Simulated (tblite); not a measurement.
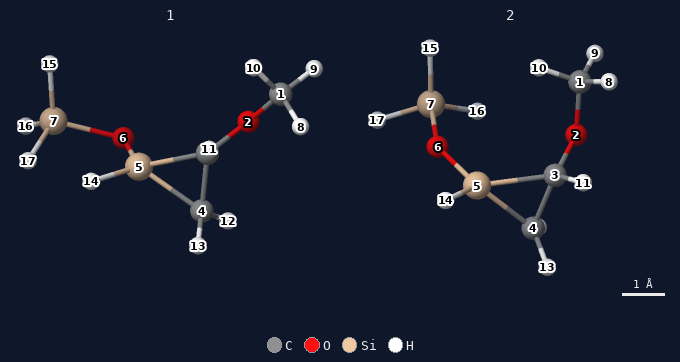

Two geometries of C3H10O2Si2, drawn at one scale. One is the start of a relaxation, the other its converged end. The picture is a ball-and-stick view, seen from a free direction.

All numbers below come from tblite, GFN2-xTB geometry optimisation, gas phase. 

Which geometry has the lower energy?

Answer. Structure 2 is the relaxed one. The atom that moves furthest after the best rigid fit is H16 (2.76 Å). Largest moves by element: H 2.76 Å, O 1.67 Å, C 1.14 Å, Si 1.05 Å. Near-neighbour distances that change, for instance: Si5–Si7 2.736 → 3.131 Å, O6–Si7 1.726 → 1.632 Å, Si5–O6 1.706 → 1.616 Å, C3–Si5 1.836 → 1.891 Å. Among the angles between lasting bonds that change: Si5–O6–Si7 105.8° → 149.2°, C4–Si5–H14 115.9° → 126.4°, O6–Si5–H14 116.2° → 107.7°. Among other motions, torsion angles change about O6–Si7 by about 170°, Si5–O6 by about 155°, O2–C3 by about 65°. After 183 geometry steps the energy has fallen by 1.283 eV. The run took 2.4 s on 1 thread of Intel(R) Xeon(R) 6975P-C, with other jobs on the host.
